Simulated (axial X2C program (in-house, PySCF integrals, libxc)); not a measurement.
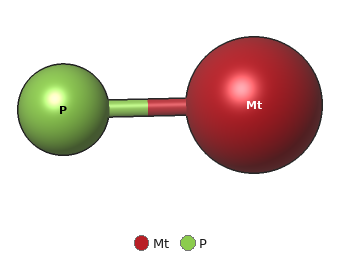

**Figure 1.** The molecule at the reference distance of 2.048 Å.

# Run report: MtP⁺, relativistic diatomic calculation

MtP⁺, single determinant with M_S = 1/2 and |Λ| = 2. Level asked for: HF, spin-free X2C-1e, Mt dyall-cv3z, P dyall-v3z (cores contracted) (axial X2C program (in-house, PySCF integrals, libxc)).

## The input
```
{"zs": [109, 15], "q": 1, "bas": ["dyall-cv3z", "dyall-v3z"], "levels": ["PBE0", "HF", "r2SCAN"], "cc": true, "r0": 2.27, "thr": -2.0, "nmax": 90, "npts": 10, "nst": 2, "ntry": 6}
```

The line is the task of a batch: nuclear charges, charge, bases, the levels to run, a first guess of the distance and further settings. This report covers HF without spin-orbit coupling. The log is that of the reference distance 2.048 Å.

Launched within a batch (the task file carries these settings):
```bash
python <driver script> task.json out
```

## The program's output
```
spin-free X2C-1e  HF
basis functions 267  fitting functions 1233  grid points 5079
iter        total energy     max residual
   1     -44015.120771200     2.29e+00
   2     -44015.175019640     1.72e-02
   3     -44015.178340511     8.70e-02
   4     -44015.182818949     1.18e-01
   5     -44015.187142979     7.43e-02
   6     -44015.192077971     2.19e-02
   7     -44015.195331839     8.66e-02
   8     -44015.196151949     1.79e-02
   9     -44015.196430634     1.00e-02
  10     -44015.196542275     9.66e-03
  11     -44015.196563459     2.74e-03
  12     -44015.196571905     1.82e-03
  13     -44015.196573386     1.26e-03
  14     -44015.196573761     3.26e-04
  15     -44015.196573814     9.70e-05
  16     -44015.196573827     9.99e-05
  17     -44015.196573829     2.10e-05
  18     -44015.196573830     1.54e-05
  19     -44015.196573831     1.02e-05
  20     -44015.196573831     1.10e-06
converged
one-electron -60123.68024513  Coulomb 16373.50287452  exact exchange -687.48245511  xc functional 0.00000000  nuclear repulsion 422.46325188
correlated 13  virtual 301  natural virtual 90  E(MP2) -0.380836030  MP2 remainder -0.024690676
iter   CCSD correlation   residual
   1     -0.341681038   2.08e-01
   2     -0.358097885   1.13e-01
   3     -0.369947067   7.11e-02
   4     -0.375284301   4.03e-02
   5     -0.378666506   2.06e-02
   6     -0.379035122   6.53e-03
   7     -0.379217228   2.46e-03
   8     -0.379237986   9.10e-04
   9     -0.379221144   4.26e-04
  10     -0.379231776   1.74e-04
  11     -0.379226895   7.15e-05
  12     -0.379227885   3.03e-05
  13     -0.379226613   1.58e-05
  14     -0.379226027   7.87e-06
  15     -0.379225692   3.83e-06
  16     -0.379225472   1.89e-06
  17     -0.379225422   7.51e-07
  18     -0.379225401   3.88e-07
  19     -0.379225381   1.89e-07
  20     -0.379225380   8.95e-08
(T) -0.022640083738427696  T1 0.1141  D1 0.2178  max T2 0.095
```

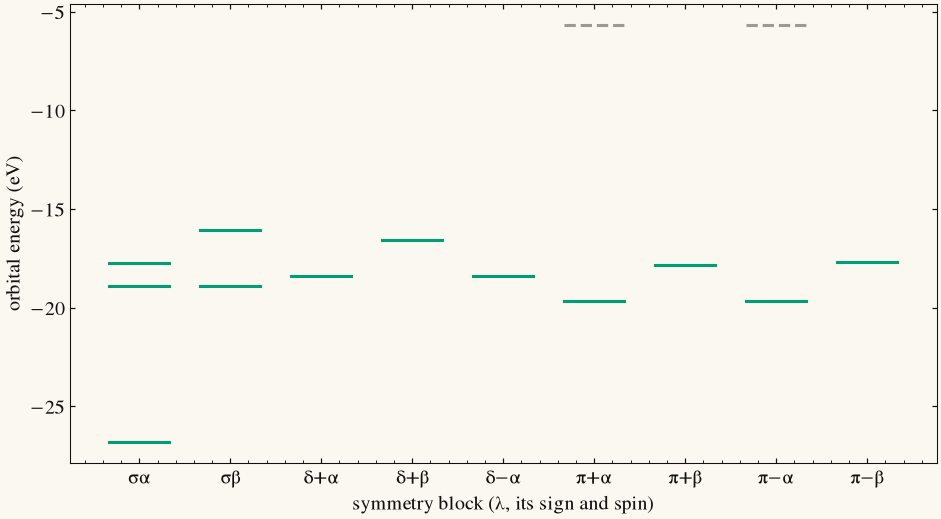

**Figure 2.** Orbital energies near the frontier at 2.05 Å, filled (solid) and empty (dashed); a label such as π−α means λ = −1 and α spin. The highest filled orbital (σβ; 48 % Mt s, 35 % Mt d) lies at −16.05 eV, the lowest empty one (π−α; 53 % P p, 34 % Mt p) at −5.65 eV.

## Outcome

- outcome: not converged in a step after the SCF shown
- largest ⟨S²⟩ along the curve: 2.15
- hardware: 1 thread of AMD EPYC (Zen 5), 24 GiB of memory available, shared host
- wall time: 5.8 s
- peak memory: 0.89 GiB

## What went wrong

The SCF whose log is shown converged, but a later step did not. The run therefore gave no full result. Hartree–Fock lacks correlation, so it usually binds too weakly. ⟨S²⟩ reaches 2.15 where a pure state of this multiplicity has 0.75, so the determinant is spin-contaminated.
